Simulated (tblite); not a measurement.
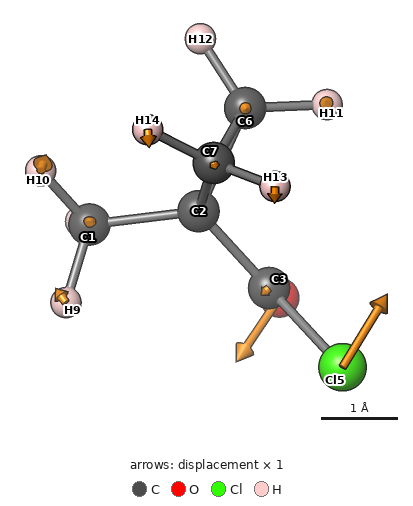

A relaxation of C5H7ClO. The starting structure is drawn; orange arrows show the displacements, at their true length. The two geometries are superimposed by the best rigid fit.

The picture is a ball-and-stick view, seen at a tilt.

Theory: GFN2-xTB geometry optimisation, gas phase (tblite 0.8.0). 

**What did the optimiser do to the structure, and how much energy did it gain?**

Over 98 geometry steps the energy falls by 14.2 kcal/mol. The Cl atom moves most after the best rigid fit: 1.21 Å. By element the largest moves are Cl 1.21 Å, O 1.16 Å, H 0.36 Å, C 0.16 Å. Among the contacts that change: C–Cl 1.737 → 1.783 Å, C–H 1.133 → 1.088 Å, C–C 1.525 → 1.484 Å, C–O 1.225 → 1.188 Å. Among the angles between lasting bonds that change: C–C–Cl 125.5° → 114.2°, C–C–O 118.6° → 127.4°, C–C–H 111.3° → 118.9°. Groups turn about C–C by about 60°. The run took 0.6 s on 1 thread of Arm Neoverse V1 (shared host).
